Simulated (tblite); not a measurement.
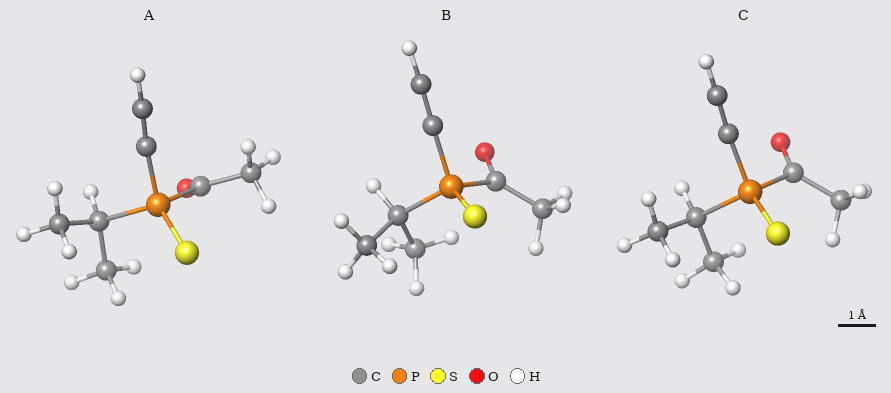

3 geometries from one relaxation of C$_{7}$H$_{11}$OPS, in shuffled order. A ball-and-stick model, seen at a tilt.

All numbers below come from GFN2-xTB geometry optimisation, gas phase (tblite 0.8.0). 

### Put them in the order of the run, from the start to the converged end.

B, C, A. They are steps 0, 91, 231, at +244.3 kJ/mol, +3.21 kJ/mol relative to the last. An H atom moves most after the best rigid fit: 1.66 Å. Largest moves by element: H 1.66 Å, O 1.11 Å, S 1.07 Å, C 1.00 Å, P 0.55 Å. Among the contacts that change: P–S 1.692 → 1.941 Å, C–P 1.800 → 1.892 Å, C–P 1.791 → 1.858 Å, C–O 1.252 → 1.198 Å. Bond angles that change, for instance: P–C–C 123.2° → 112.6°, C–C–P 179.1° → 171.6°, P–C–C 115.3° → 108.0°. Groups turn about C–P by about 65°, C–C by about 40°, C–P by about 40°. The energy falls by 244.3 kJ/mol in 231 geometry steps.

Run time: the GFN2-xTB geometry optimisation behind this (21 atoms in its input) took 2.4 s of wall time on one thread of Arm Neoverse V1, with a peak memory of 0.18 GiB. The host was shared, so the time is rough.
